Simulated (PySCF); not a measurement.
**HfH$_{6}$O$_{4}$ (charge +2): single-point calculation**

- system: HfH$_{6}$O$_{4}$, charge +2
- method: RKS r2SCAN, Hf def2-SVP with ECP60, O def2-SVP, H def2-SVP; non-relativistic Hamiltonian with a scalar-relativistic core potential; density fitting (PySCF 2.14.0)

It belongs to a series of runs on one base structure; here: stretch = 0.94.

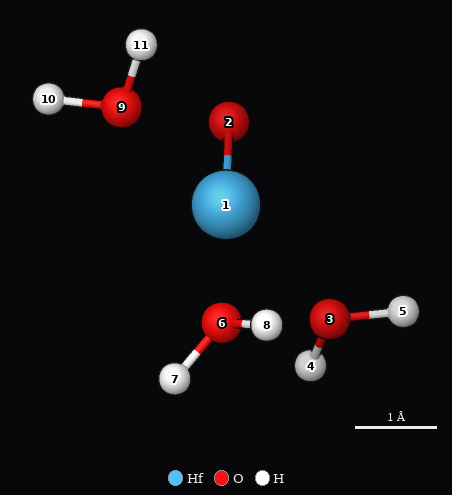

*The structure as given in the input (ball-and-stick view, seen at a tilt; atoms are numbered from 1 in the order of the input). Sticks mark near contacts.*

## Input file
```python
mol = gto.M(atom='''
Hf     0.15264    -0.00000    -0.00000
O      1.77300    -0.00000    -0.00000
O     -0.01205     2.10529    -0.00000
H      0.14381     2.65118     0.72530
H      0.14381     2.65118    -0.72530
O     -2.15658    -0.00000    -0.00000
H     -2.72731     0.00000     0.71855
H     -2.72731    -0.00000    -0.71855
O     -0.01205    -2.10529     0.00000
H      0.14381    -2.65118     0.72530
H      0.14381    -2.65118    -0.72530''',
    basis={'Hf': 'def2-SVP', 'O': 'def2-SVP', 'H': 'def2-SVP'},
    ecp={'Hf': 'def2-SVP'},
    charge=2, spin=0)
mf = dft.RKS(mol, xc='R2SCAN')
mf.grids.atom_grid = (50, 194)  # f atoms: at least (60, 302), unpruned
mf = mf.density_fit()  # Hf def2-universal-JKFIT, O def2-universal-JKFIT, H def2-universal-JKFIT
mf.conv_tol = 1e-08; mf.max_cycle = 55
mf.kernel(dm0)
```

The script is an equivalent of the set-up of the self-consistent field. The run itself was carried out by a driver, which started from the orbitals of the step before it where there was one and computed the further properties.

Run on 2 threads of AMD EPYC (Zen 3), 64 GiB of memory available, shared host.

Command:
```bash
OMP_NUM_THREADS=2 python <driver script>
```

## Log
```
init E= -351.480883319528
  HOMO = -0.868330448868818  LUMO = -0.649447586093327  gap/eV = 5.95611
cycle= 1 E= -350.967353863427  delta_E= 0.514  |g|= 1.77  |ddm|= 3.37
  HOMO = -0.434305454943306  LUMO = -0.392356757472569  gap/eV = 1.14148
cycle= 2 E= -344.250315987898  delta_E= 6.72  |g|= 4.12  |ddm|= 4.52
  HOMO = -0.557414547837208  LUMO = -0.372252024166279  gap/eV = 5.03853
cycle= 3 E= -350.973411326354  delta_E= -6.72  |g|= 1.61  |ddm|= 4.24
  HOMO = -0.632683468571624  LUMO = -0.434295204812443  gap/eV = 5.39842
cycle= 4 E= -351.523531903945  delta_E= -0.55  |g|= 0.402  |ddm|= 1.06
  HOMO = -0.65472631357936  LUMO = -0.49536337644355  gap/eV = 4.33649
cycle= 5 E= -351.554794648052  delta_E= -0.0313  |g|= 0.263  |ddm|= 0.479
  HOMO = -0.617203521821406  LUMO = -0.478462810236444  gap/eV = 3.77533
cycle= 6 E= -351.567580364673  delta_E= -0.0128  |g|= 0.0427  |ddm|= 0.185
  HOMO = -0.618645752316919  LUMO = -0.481412702689536  gap/eV = 3.73430
cycle= 7 E= -351.567867792865  delta_E= -0.000287  |g|= 0.0178  |ddm|= 0.0288
  HOMO = -0.618345894750433  LUMO = -0.481543600294717  gap/eV = 3.72258
cycle= 8 E= -351.567918976142  delta_E= -5.12e-05  |g|= 0.00889  |ddm|= 0.0121
  HOMO = -0.617742021941616  LUMO = -0.481533165405114  gap/eV = 3.70643
cycle= 9 E= -351.56793459687  delta_E= -1.56e-05  |g|= 0.0015  |ddm|= 0.00583
  HOMO = -0.617598209518306  LUMO = -0.481556848394906  gap/eV = 3.70187
cycle= 10 E= -351.567935012627  delta_E= -4.16e-07  |g|= 0.000295  |ddm|= 0.00121
  HOMO = -0.617611868951922  LUMO = -0.481547725650312  gap/eV = 3.70249
cycle= 11 E= -351.567935030633  delta_E= -1.8e-08  |g|= 4.44e-05  |ddm|= 0.000263
  HOMO = -0.617610380674602  LUMO = -0.481549995543975  gap/eV = 3.70239
cycle= 12 E= -351.567935031045  delta_E= -4.12e-10  |g|= 5.18e-06  |ddm|= 4.52e-05
  HOMO = -0.617611731611088  LUMO = -0.481549530866513  gap/eV = 3.70244
```

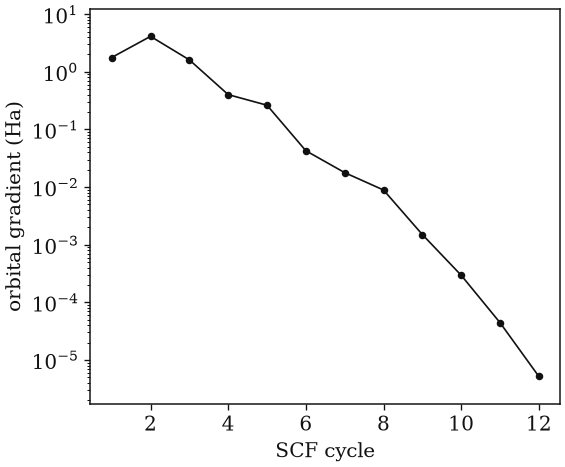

*Convergence of the self-consistent field: orbital gradient against the SCF cycle.*

The residual comes down, with one marked jump up, by a factor of about 2.5, at step 2.

```
Extra cycle  E= -351.567935030989  delta_E= 5.55e-11  |g|= 1.74e-05  |ddm|= 1.61e-05
converged SCF energy = -351.567935030989
```

## Key numbers

| quantity | value |
| --- | --- |
| outcome | converged |
| total energy | −351.567935 hartree |
| HOMO | −16.81 eV |
| LUMO | −13.10 eV |
| largest force (length of the vector) | 7.815 eV/Å |
| wall time | 16 s (CPU time 33 s) |
| peak memory | 2.6 GiB |

## Notes

Settings chosen away from the usual ones: stretch = 0.94. These settings are looser than, or depart from, a standard set-up, so the numbers are not reference values for this system.
